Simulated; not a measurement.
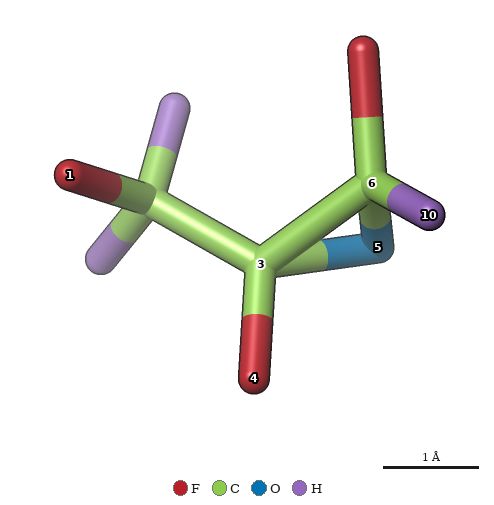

This is the input geometry for a relaxation of C3H3F3O (coarse preliminary run). A stick model, seen at a tilt.

The start comes from a force field.

Level of theory: RKS PBE-D4/def2-SVP.

The input:
```yaml
crystal:
  periodic: [false, false, false]
  atoms:
    - {symbol: F, position_ang: [-1.680700, 0.031400, 1.155200]}
    - {symbol: C, position_ang: [-1.096500, 0.565200, 0.042700]}
    - {symbol: C, position_ang: [-0.100300, -0.408400, -0.413800]}
    - {symbol: F, position_ang: [-0.442900, -1.635300, -0.854300]}
    - {symbol: O, position_ang: [1.031300, 0.152100, -1.153500]}
    - {symbol: C, position_ang: [1.313100, -0.346300, 0.164400]}
    - {symbol: F, position_ang: [1.626400, 0.560800, 1.161300]}
    - {symbol: H, position_ang: [-0.626900, 1.556700, 0.303100]}
    - {symbol: H, position_ang: [-1.839100, 0.734400, -0.695500]}
    - {symbol: H, position_ang: [1.898800, -1.261800, 0.293500]}
basis:
  gaussian: {orbitals: def2-SVP}
hamiltonian: {xc: pbe, dispersion: d4}
relax: {f_tol: 0.03, max_steps: 200}
```

Run as
```bash
dft run in.yaml --threads 4 --pin off --events-out ev --progress --plain --max-ram 10444MiB
```

Predict the outcome.

Answer. The largest move after the best rigid fit is that of F1, 0.19 Å. By element the largest moves are F 0.19 Å, H 0.12 Å, C 0.10 Å, O 0.04 Å. Near-neighbour distances that change, for instance: C3–C6 1.528 → 1.467 Å, C2–H9 1.061 → 1.114 Å, C3–O5 1.464 → 1.416 Å, C2–C3 1.466 → 1.509 Å. Bond angles that change, for instance: C2–C3–F4 122.3° → 112.7°, F4–C3–C6 113.3° → 118.7°, C2–C3–C6 118.9° → 124.1°. Over 6 geometry steps the energy falls by 33.1 kJ/mol. The largest force component goes from 4.3 to 0.026 eV/Å. The run took 26 s on 4 threads of Intel Xeon @ 2.50GHz, with other jobs on the host.

The structure at the end:

```xyz
10

F    -1.8661    0.0164    1.1005
C    -1.1203    0.5588    0.0743
C    -0.0337   -0.4035   -0.3374
F    -0.5256   -1.5914   -0.7796
O     1.0223    0.1262   -1.1184
C     1.3410   -0.3570    0.1720
F     1.7097    0.5885    1.0701
H    -0.6512    1.5105    0.4008
H    -1.7784    0.7548   -0.8023
H     1.9857   -1.2546    0.2230
```

The end point in the same view:

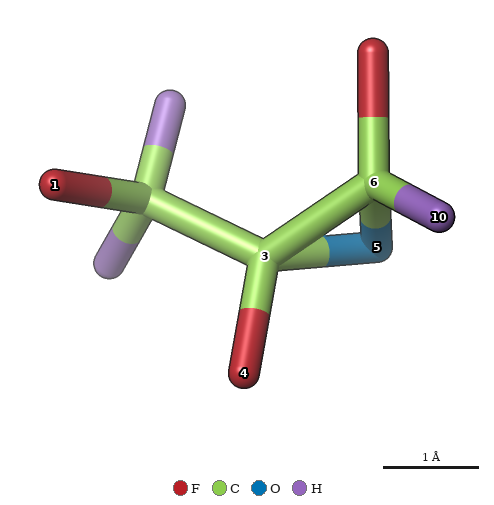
